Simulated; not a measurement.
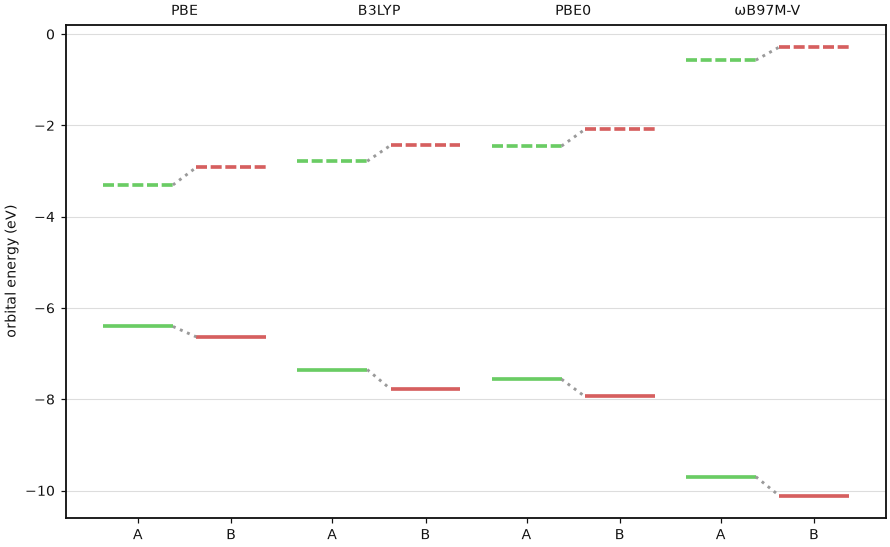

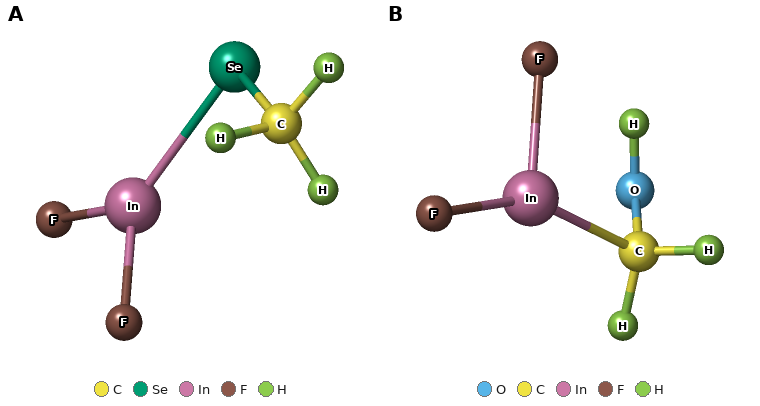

One change: A, CH₃F₂InSe (SMILES C[Se][In]([F])[F]), becomes B, CH₃F₂InO (SMILES O[CH2][In]([F])[F]). CH₃Se (bound through Se) on In is replaced by CH₃O (bound through C). HOMO (solid) and LUMO (dashed) computed in def2-TZVPP at PBE0-D4/def2-TZVP geometries, both minima by their frequencies, gas phase.

Question: What does the change do to HOMO and LUMO?

Answer: PBE: the HOMO falls by 0.23 eV, the LUMO rises by 0.38 eV, and the separation goes from 3.10 to 3.71 eV. B3LYP: the HOMO falls by 0.43 eV, the LUMO rises by 0.35 eV, and the separation goes from 4.57 to 5.34 eV. PBE0: the HOMO falls by 0.38 eV, the LUMO rises by 0.37 eV, and the separation goes from 5.11 to 5.85 eV. ωB97M-V: the HOMO falls by 0.41 eV, the LUMO rises by 0.28 eV, and the separation goes from 9.13 to 9.83 eV.

Question: Do the functionals agree on the effect?

Answer: They agree on the direction for both levels; the HOMO shift lies between −0.43 and −0.23 eV and the LUMO shift between 0.28 and 0.38 eV, while the separations themselves differ by up to 6.1 eV between functionals.

Caveats: core potentials past krypton; spin-orbit coupling is left out, and with In it can shift these values; one conformer of each flexible molecule.
